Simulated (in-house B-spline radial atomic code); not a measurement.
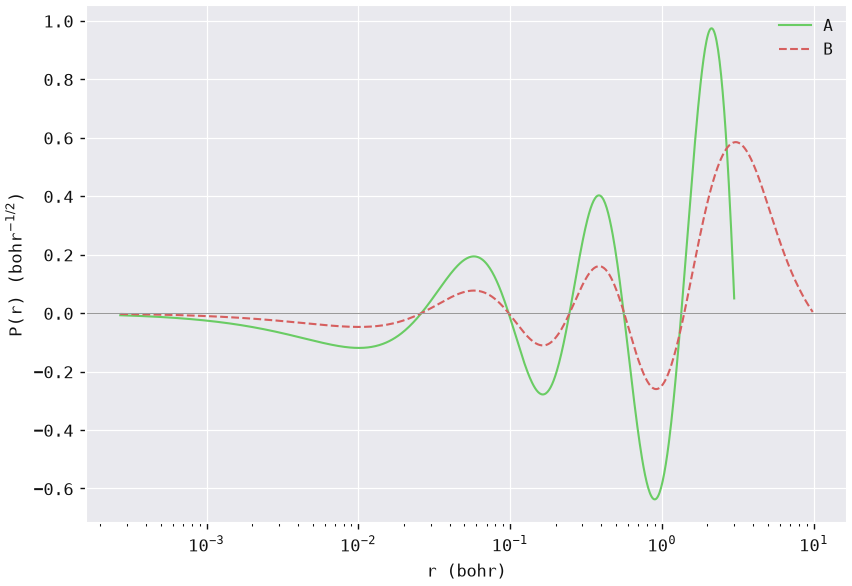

The neutral tungsten atom in [Xe] 4f14 5d4 6s2 (high spin) was computed in two surroundings: the hard spherical wall at 3.03 bohr; the hard spherical wall at 9.98 bohr. Computed with an in-house B-spline radial code: non-relativistic PBE, spin-polarised, spherical fractional occupations, point nucleus, hard spherical wall, basis-set limit.

The plot shows P(r) = r R(r) of the 6s down orbital in both runs.

Assign A and B.

A is the hard spherical wall at 3.03 bohr (⟨r⟩ = 1.90 bohr, eigenvalue 32.3 eV); B is the hard spherical wall at 9.98 bohr (⟨r⟩ = 3.65 bohr, eigenvalue −4.03 eV). The tighter surroundings squeeze the orbital.

Two timed runs behind this needed 0.21 s of wall time each, on one thread (processor not recorded).
